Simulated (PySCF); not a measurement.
# Run report: B₆SiH₁₂, geometry relaxation (part 1 of 2)

The run: geometry relaxation of B₆SiH₁₂ (nido-B6H10 (SiH3 for H, site c on B)). Method and program: PBE0-D3(BJ)/def2-SVP geometry optimisation from the GFN2-xTB point and Hessian, gas phase (PySCF 2.14.0).

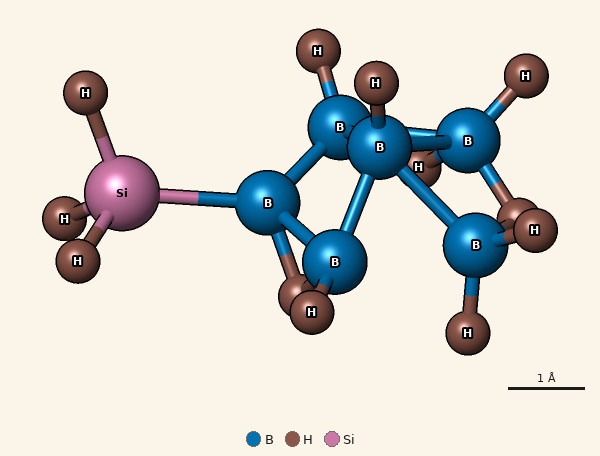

**Figure 1.** The starting structure (ball-and-stick view, seen at a tilt). Bond lengths as drawn: B–B 1.63 to 1.85 Å, B–H 1.17 to 1.35 Å, B–Si 1.96 Å and H–Si 1.47 to 1.48 Å.

The input
```
{"job": {"xc": "PBE0", "basis": "def2-SVP", "kind": "refine"}, "charge": 0, "multiplicity": 1}
B     -1.066448    -0.845187     0.456856
B     -1.269259     0.589481     1.454074
B      0.827344     0.836557    -0.529291
B     -0.049130     1.955242     0.739668
B      0.385821     0.185231     0.943916
B      0.035457    -0.647130    -0.728118
H     -1.424427    -1.857070     0.944431
H     -1.697555     0.531891     2.548778
H      1.768726     1.310407    -1.037785
H      0.468563     2.629744     1.556324
H      1.183343    -0.163874     1.736118
Si     0.946667    -2.033727    -1.768197
H      2.078492    -1.579248    -2.607762
H      0.061046    -2.702714    -2.751719
H      1.508262    -3.136805    -0.967693
H     -2.057578     0.058190     0.560295
H     -1.337974     1.819846     1.107213
H     -0.260937     2.573893    -0.262452
H     -0.110227     0.484515    -1.402128
```

The first line tells a small driver script what to run in PySCF; the rest is the geometry in Å.

Hardware: 1 CPU thread, shared host.

Run as:
```bash
OMP_NUM_THREADS=1 python <driver script> task.json out
```

Log
```
step      E/eV     max force
  0    -12115.87452   1.9398
  1    -12116.21229   0.7788
  2    -12116.37638   0.6706
  3    -12116.50545   0.6847
  4    -12116.60503   0.4966
  5    -12116.65850   0.5248
  6    -12116.66986   0.4488
  7    -12116.68211   0.1750
  8    -12116.68444   0.3272
  9    -12116.68541   0.2050
 10    -12116.68776   0.1192
 11    -12116.68845   0.0746
 12    -12116.68726   0.1721
 13    -12116.68870   0.0574
 14    -12116.68925   0.0281
 15    -12116.68926   0.0428
 16    -12116.68943   0.0287
 17    -12116.68949   0.0188
 18    -12116.68958   0.0144
```

Trajectory as extended XYZ (Å, eV, eV/Å), 19 frames, from step=0 to step=18
```
19
Properties=species:S:1:pos:R:3:forces:R:3 step=0 energy=-12115.87452
B    -1.0664   -0.8452    0.4569   -0.0580   0.7300   0.4690
B    -1.2693    0.5895    1.4541    1.0900  -0.2410  -0.3160
B     0.8273    0.8366   -0.5293   -0.3960   0.3950   0.1040
B    -0.0491    1.9552    0.7397   -0.0610  -1.8220   0.6630
B     0.3858    0.1852    0.9439   -0.7540  -0.3930  -0.7380
B     0.0355   -0.6471   -0.7281    0.4400   0.8350   0.5720
H    -1.4244   -1.8571    0.9444   -0.2590  -0.4080   0.3290
H    -1.6976    0.5319    2.5488   -0.3020   0.0750   0.5030
H     1.7687    1.3104   -1.0378    0.4920   0.4320  -0.3560
H     0.4686    2.6297    1.5563    0.1500   0.2960   0.5370
H     1.1833   -0.1639    1.7361    0.4570  -0.1270   0.3820
Si    0.9467   -2.0337   -1.7682    0.2930  -0.4430  -0.6860
H     2.0785   -1.5792   -2.6078    0.2950   0.3290  -0.1080
H     0.0610   -2.7027   -2.7517   -0.3770  -0.0720  -0.1340
H     1.5083   -3.1368   -0.9677    0.0650  -0.2180   0.5060
H    -2.0576    0.0582    0.5603   -0.3450   0.0770  -0.3040
H    -1.3380    1.8198    1.1072   -0.4360   0.7400  -0.2980
H    -0.2609    2.5739   -0.2625   -0.0220  -0.1570  -0.8390
H    -0.1102    0.4845   -1.4021   -0.2710  -0.0270  -0.2840
19
Properties=species:S:1:pos:R:3:forces:R:3 step=1 energy=-12116.21229
B    -1.0767   -0.8271    0.4805   -0.0640   0.2610   0.2410
B    -1.2426    0.6108    1.4613    0.4750  -0.2280  -0.1570
B     0.8035    0.8614   -0.5712   -0.3860   0.4620   0.2510
B    -0.0618    1.8815    0.7791   -0.0470  -0.7080   0.3210
B     0.3813    0.1583    0.9093   -0.3920  -0.2790  -0.3230
B     0.0297   -0.6360   -0.7217    0.1510   0.5030   0.1640
H    -1.4289   -1.8419    0.9888   -0.1830  -0.2250   0.1550
H    -1.6636    0.5672    2.5700   -0.1900   0.0750   0.2730
H     1.7663    1.3329   -1.0656    0.2470   0.3200  -0.2270
H     0.4587    2.5836    1.5861    0.0420   0.2120   0.2590
H     1.2001   -0.1865    1.6965    0.2600  -0.1240   0.1890
Si    0.9497   -2.0339   -1.7812    0.2740  -0.2440  -0.3670
H     2.1190   -1.5286   -2.5559    0.1520   0.1450  -0.0250
H     0.1000   -2.7052   -2.8067   -0.2550   0.0300  -0.0260
H     1.4637   -3.1273   -0.9171    0.0340  -0.0940   0.2690
H    -2.0738    0.0677    0.5745   -0.0760   0.1220  -0.1260
H    -1.3840    1.8569    1.0797    0.0040   0.2390  -0.2490
H    -0.2209    2.4829   -0.2728    0.1660  -0.3560  -0.5240
H    -0.1296    0.4926   -1.4413   -0.2120  -0.1100  -0.0970
19
Properties=species:S:1:pos:R:3:forces:R:3 step=2 energy=-12116.37638
B    -1.0908   -0.8256    0.4891   -0.1070   0.1170   0.0690
B    -1.2212    0.5991    1.4805    0.1520  -0.1150  -0.0190
B     0.7662    0.9040   -0.5690   -0.3850   0.3500  -0.0090
B    -0.0654    1.8502    0.7931    0.2090  -0.3240   0.3780
B     0.3724    0.1266    0.8981   -0.0910  -0.0360  -0.1280
B     0.0113   -0.6212   -0.7295    0.0950   0.1550   0.0770
H    -1.4529   -1.8412    1.0024   -0.1420  -0.1170   0.0510
H    -1.6418    0.5881    2.5981   -0.0970   0.1050   0.0910
H     1.7522    1.3492   -1.0663    0.0340   0.2240  -0.1200
H     0.4601    2.5896    1.5751   -0.0190   0.1150   0.0310
H     1.2138   -0.2067    1.6764    0.1410  -0.1280   0.0520
Si    0.9567   -2.0273   -1.7928    0.2290  -0.1150  -0.1380
H     2.1621   -1.4937   -2.5096    0.0180   0.0180   0.0360
H     0.1398   -2.6997   -2.8566   -0.1400   0.1140   0.0780
H     1.4260   -3.1195   -0.8845    0.0070   0.0120   0.0820
H    -2.0857    0.0887    0.6026    0.0670   0.0170  -0.1000
H    -1.3609    1.8639    1.0604   -0.1450   0.0670  -0.1480
H    -0.1900    2.3984   -0.3165    0.2580  -0.5280  -0.3230
H    -0.1617    0.4862   -1.4584   -0.0840   0.0720   0.0380
19
Properties=species:S:1:pos:R:3:forces:R:3 step=3 energy=-12116.50545
B    -1.1153   -0.8236    0.4858    0.0480   0.0120   0.0130
B    -1.2144    0.5957    1.4869   -0.0220  -0.1200   0.0460
B     0.7266    0.9387   -0.5803   -0.1720   0.3630   0.0270
B    -0.0461    1.8185    0.8241    0.0380  -0.0510   0.3070
B     0.3637    0.1079    0.8875    0.0470  -0.0500   0.0280
B    -0.0071   -0.6109   -0.7319    0.0140   0.0110  -0.0460
H    -1.4879   -1.8407    0.9990   -0.1070  -0.0310  -0.0130
H    -1.6429    0.6042    2.6062   -0.0420   0.1020  -0.0090
H     1.7353    1.3504   -1.0823   -0.1230   0.1440  -0.0220
H     0.4789    2.5826    1.5872   -0.0530   0.0820  -0.0900
H     1.2162   -0.2401    1.6534    0.0670  -0.1300  -0.0320
Si    0.9701   -2.0157   -1.7897    0.0810  -0.0090   0.0160
H     2.1577   -1.4565   -2.5145    0.0240   0.0010   0.0060
H     0.1506   -2.7239   -2.8300   -0.0830   0.1130   0.0820
H     1.4693   -3.0738   -0.8526   -0.0040   0.0330   0.0210
H    -2.0914    0.1014    0.6013    0.0750   0.0650  -0.0580
H    -1.3562    1.8692    1.0414    0.0190   0.0010  -0.1160
H    -0.1261    2.3234   -0.3339    0.2760  -0.5840  -0.2270
H    -0.1907    0.5023   -1.4650   -0.0850   0.0470   0.0650
19
Properties=species:S:1:pos:R:3:forces:R:3 step=4 energy=-12116.60503
B    -1.1271   -0.8211    0.4812    0.0140  -0.0320  -0.0230
B    -1.2082    0.5891    1.4940   -0.1220  -0.1300   0.1080
B     0.6989    0.9696   -0.5788   -0.0630   0.2270  -0.0200
B    -0.0430    1.7949    0.8534    0.1840   0.1230   0.1800
B     0.3609    0.0915    0.8856    0.0760  -0.0160   0.1090
B    -0.0192   -0.6021   -0.7364    0.0020  -0.0610  -0.0480
H    -1.5242   -1.8367    0.9851   -0.0690   0.0160  -0.0420
H    -1.6398    0.6185    2.6141   -0.0200   0.0920  -0.0610
H     1.7177    1.3612   -1.0849   -0.1570   0.0840   0.0200
H     0.4853    2.5921    1.5849   -0.0850   0.0290  -0.1930
H     1.2209   -0.2738    1.6382    0.0280  -0.1140  -0.0690
Si    0.9789   -2.0071   -1.7851    0.0170   0.0430   0.0640
H     2.1505   -1.4282   -2.5214    0.0150  -0.0160  -0.0050
H     0.1582   -2.7437   -2.8067   -0.0460   0.1230   0.0870
H     1.5068   -3.0445   -0.8379   -0.0150   0.0510   0.0000
H    -2.0931    0.1231    0.6022    0.1200   0.0080  -0.0570
H    -1.3449    1.8763    1.0314   -0.0100  -0.0520  -0.0690
H    -0.0786    2.2393   -0.3597    0.1840  -0.4550  -0.0760
H    -0.2097    0.5107   -1.4663   -0.0550   0.0780   0.0930
19
Properties=species:S:1:pos:R:3:forces:R:3 step=5 energy=-12116.65850
B    -1.1274   -0.8240    0.4867    0.0930  -0.1100  -0.0580
B    -1.1977    0.5751    1.5100   -0.1600  -0.0250   0.0680
B     0.6817    0.9974   -0.5713    0.1010  -0.2760  -0.1780
B    -0.0354    1.7772    0.8608    0.0980   0.3600   0.3690
B     0.3675    0.0804    0.8965    0.1640   0.0410   0.1190
B    -0.0100   -0.5962   -0.7220   -0.0240  -0.1170  -0.1470
H    -1.5510   -1.8387    0.9752   -0.0030   0.0470  -0.0470
H    -1.6441    0.6293    2.6249   -0.0010   0.0660  -0.0940
H     1.6950    1.3896   -1.0870   -0.1070   0.0330   0.0340
H     0.4834    2.6341    1.5408   -0.1400  -0.1220  -0.2860
H     1.2407   -0.2983    1.6305   -0.0220  -0.0660  -0.0870
Si    0.9884   -1.9974   -1.7765   -0.0110   0.1000   0.0790
H     2.1823   -1.4288   -2.4903   -0.0270  -0.0380   0.0190
H     0.1507   -2.6854   -2.8160   -0.0180   0.0810   0.0550
H     1.4790   -3.0637   -0.8417   -0.0090   0.0450  -0.0130
H    -2.0746    0.1275    0.5952    0.0650   0.0530  -0.0210
H    -1.3367    1.8683    1.0276    0.0320  -0.0790  -0.0360
H    -0.0780    2.1479   -0.4002   -0.0180  -0.0240   0.1140
H    -0.2236    0.5150   -1.4507   -0.0120   0.0320   0.1110
19
Properties=species:S:1:pos:R:3:forces:R:3 step=6 energy=-12116.66986
B    -1.0876   -0.8374    0.4919   -0.0180  -0.0700  -0.0650
B    -1.1920    0.5610    1.5004   -0.0500   0.0630   0.1840
B     0.6884    0.9932   -0.5879   -0.2270   0.1170   0.2660
B    -0.0368    1.7812    0.9008    0.2540  -0.0270  -0.3690
B     0.3999    0.0848    0.8986   -0.0030  -0.0250   0.1510
B     0.0152   -0.5900   -0.7246    0.0340  -0.0360  -0.0050
H    -1.5444   -1.8471    0.9609    0.0520   0.0460  -0.0350
H    -1.6763    0.6405    2.5984    0.0290  -0.0330  -0.0840
H     1.6426    1.4568   -1.1393    0.1260  -0.0570  -0.0300
H     0.4525    2.6554    1.5624   -0.0270   0.0030  -0.1250
H     1.2819   -0.3344    1.6038   -0.0920   0.0390  -0.0580
Si    0.9985   -1.9940   -1.7644   -0.0570  -0.0530   0.1130
H     2.2269   -1.4998   -2.4688   -0.0220   0.0070  -0.0010
H     0.1051   -2.6169   -2.7951    0.0480  -0.0150  -0.0120
H     1.4258   -3.0789   -0.8107   -0.0430   0.0950  -0.1040
H    -2.0298    0.1308    0.5514    0.0190  -0.0620  -0.0270
H    -1.3369    1.8505    1.0044   -0.0030  -0.0690   0.0300
H    -0.0722    2.1367   -0.3692   -0.0540   0.0260   0.1320
H    -0.2705    0.5169   -1.4204    0.0350   0.0520   0.0400
19
Properties=species:S:1:pos:R:3:forces:R:3 step=7 energy=-12116.68211
B    -1.0922   -0.8381    0.4903   -0.0420  -0.0530  -0.0520
B    -1.2002    0.5644    1.4982   -0.0840   0.0920   0.0960
B     0.7008    0.9841   -0.5597   -0.0350   0.1200  -0.0270
B    -0.0178    1.7756    0.8838   -0.0710   0.0750   0.0430
B     0.3921    0.0725    0.9201    0.0420   0.0820  -0.0060
B     0.0256   -0.5922   -0.7123   -0.0230  -0.1100   0.0210
H    -1.5556   -1.8471    0.9540    0.0450   0.0480  -0.0310
H    -1.7107    0.6485    2.5847    0.0620  -0.0270  -0.0900
H     1.6695    1.4323   -1.1070    0.0290  -0.0520   0.0200
H     0.4644    2.6614    1.5362   -0.0330  -0.0300  -0.0940
H     1.2644   -0.3477    1.6320   -0.0430   0.0260  -0.0240
Si    0.9961   -1.9879   -1.7693   -0.1310   0.0170   0.0700
H     2.1646   -1.4623   -2.5374    0.0700   0.0290  -0.0560
H     0.0761   -2.6536   -2.7463    0.0310  -0.0260  -0.0290
H     1.5025   -3.0387   -0.8297   -0.0020  -0.0130  -0.0080
H    -2.0268    0.1335    0.5307    0.0320  -0.0260   0.0290
H    -1.3266    1.8467    0.9972    0.0560  -0.0470   0.0280
H    -0.0815    2.1379   -0.3748    0.0800  -0.1120   0.1080
H    -0.2544    0.5198   -1.3979    0.0150   0.0070   0.0010
19
Properties=species:S:1:pos:R:3:forces:R:3 step=8 energy=-12116.68444
B    -1.1003   -0.8372    0.4936    0.0760   0.0240   0.0220
B    -1.1912    0.5690    1.5142   -0.0510  -0.0810  -0.1080
B     0.6855    0.9881   -0.5708    0.0700  -0.0110  -0.0330
B    -0.0279    1.7742    0.8740    0.1040   0.2830   0.1270
B     0.3888    0.0830    0.9135    0.0640  -0.0760  -0.0090
B     0.0085   -0.5974   -0.7137   -0.0270  -0.0140  -0.0250
H    -1.5380   -1.8474    0.9701   -0.0180  -0.0160   0.0040
H    -1.6781    0.6379    2.6059   -0.0080   0.0180   0.0320
H     1.6760    1.4073   -1.1102   -0.1020   0.0010   0.0520
H     0.4664    2.6766    1.5016   -0.0810  -0.1190  -0.1140
H     1.2671   -0.3267    1.6222   -0.0120   0.0020  -0.0230
Si    0.9882   -1.9878   -1.7708    0.0940   0.0350  -0.0020
H     2.2182   -1.4569   -2.4620   -0.1110  -0.0600   0.0510
H     0.1227   -2.6140   -2.8255    0.0290   0.0210   0.0350
H     1.4250   -3.0744   -0.8315   -0.0150   0.0230  -0.0600
H    -2.0318    0.1256    0.5608   -0.0270   0.0440   0.0210
H    -1.3281    1.8489    1.0176   -0.0360  -0.0190   0.0050
H    -0.1045    2.1205   -0.3874    0.0600  -0.0150   0.0300
H    -0.2564    0.5199   -1.4091   -0.0110  -0.0390  -0.0040
19
Properties=species:S:1:pos:R:3:forces:R:3 step=9 energy=-12116.68541
B    -1.1063   -0.8342    0.4888   -0.0090   0.0160   0.0090
B    -1.2043    0.5729    1.5020    0.0150  -0.0210  -0.0340
B     0.6885    0.9880   -0.5621    0.1640  -0.1160  -0.0410
B    -0.0190    1.7750    0.8867   -0.0970  -0.0470  -0.0240
B     0.3820    0.0760    0.9147    0.0140   0.0130   0.0290
B     0.0069   -0.5983   -0.7139   -0.0210   0.0080  -0.0180
H    -1.5516   -1.8427    0.9629   -0.0180  -0.0060  -0.0020
H    -1.6914    0.6483    2.5935   -0.0150   0.0130   0.0220
H     1.6852    1.3995   -1.0935   -0.0690  -0.0160   0.0230
H     0.4658    2.6594    1.5271    0.0300   0.0760   0.0000
H     1.2505   -0.3393    1.6293    0.0150  -0.0210   0.0000
Si    0.9880   -1.9868   -1.7722    0.0150   0.0500  -0.0130
H     2.1542   -1.4308   -2.5343    0.0050  -0.0110   0.0020
H     0.1099   -2.6818   -2.7675   -0.0230   0.0190   0.0020
H     1.5112   -3.0320   -0.8380    0.0120  -0.0200   0.0230
H    -2.0430    0.1347    0.5519    0.0170  -0.0080  -0.0060
H    -1.3279    1.8530    0.9997    0.0310  -0.0270   0.0110
H    -0.0576    2.1298   -0.3738   -0.0590   0.0720   0.0090
H    -0.2510    0.5185   -1.4086   -0.0060   0.0260   0.0080
```

The PySCF run behind this (19 atoms in its input) took 5.5 min of wall time on one thread of Arm Neoverse V1, with a peak memory of 0.64 GiB. The machine was shared with other jobs.
